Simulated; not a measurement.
# Transmission over the surface Brillouin zone: Σ3(111) grain boundary in fcc Ir, shift (0, 0.5)

Electrons pass Σ3(111) grain boundary in fcc Ir, shift (0, 0.5) along the stacking direction (PBE). Each point is one wave vector in the plane, which is kept on the way through; one spin is counted, at the Fermi level. The mesh has 26 × 26 points. Spin–orbit coupling is left out.

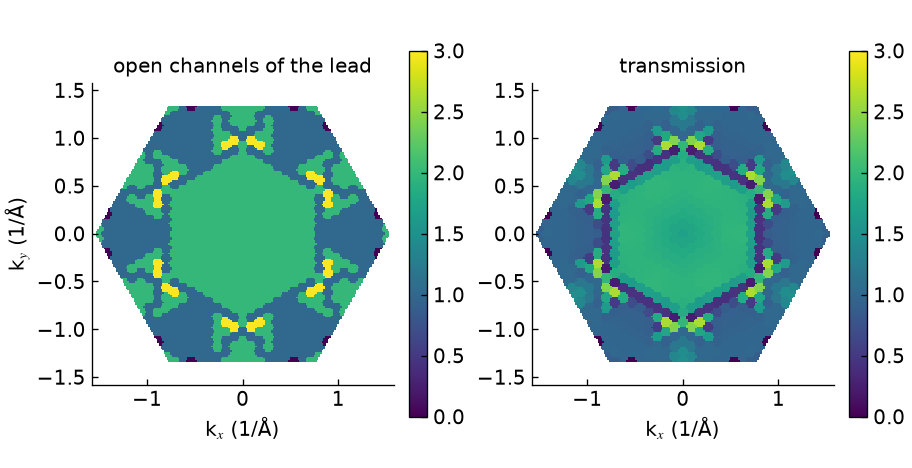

Averaged over the zone the lead offers 1.56 channels a cell and 1.3 pass, 85 %.

Unless a measurement is named, the values are calculated.

Measured cost: 3.3 min on 4 threads of Arm Neoverse V1, shared host (SCF and transmission, PBE, Ir, 19 atoms, k-mesh 11×11×1, cutoff 420 eV).
